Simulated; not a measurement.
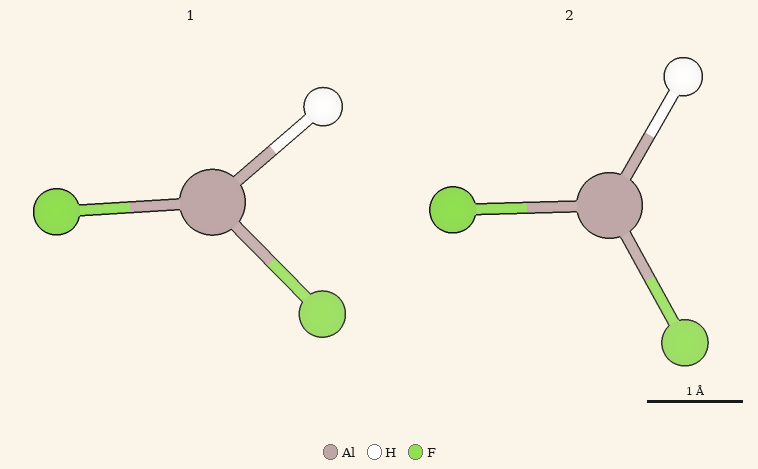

Two geometries of AlHF2, drawn at one scale. One is the start of a relaxation, the other its converged end. A ball-and-stick model, seen face on.

Computed with RKS PBE0/def2-SVP. Settings: no spin polarisation; force threshold 0.03 eV/Å; at most 50 steps.

Which geometry has the lower energy?

Answer. Structure 2 is the relaxed one. The run was meant to prepare an end point of a later path (reaction) calculation, from a guessed geometry; whether the relaxed structure still is that end point isn't judged here. The H atom moves most after the best rigid fit: 0.37 Å. Largest moves by element: H 0.37 Å, F 0.35 Å, Al 0.19 Å. Some distances before and after: Al–H 1.540 → 1.562 Å, Al–F 1.649 → 1.655 Å. Bond angles that change, for instance: H–Al–F 86.2° → 121.3°, H–Al–F 142.7° → 121.3°, F–Al–F 131.2° → 117.4°. Over 5 geometry steps the energy falls by 15.3 kcal/mol. The largest force component goes from 1.5 to 0.00046 eV/Å. The run took 5.8 s on 1 thread of Arm Neoverse V2, with other jobs on the host, peak memory 0.1 GiB.
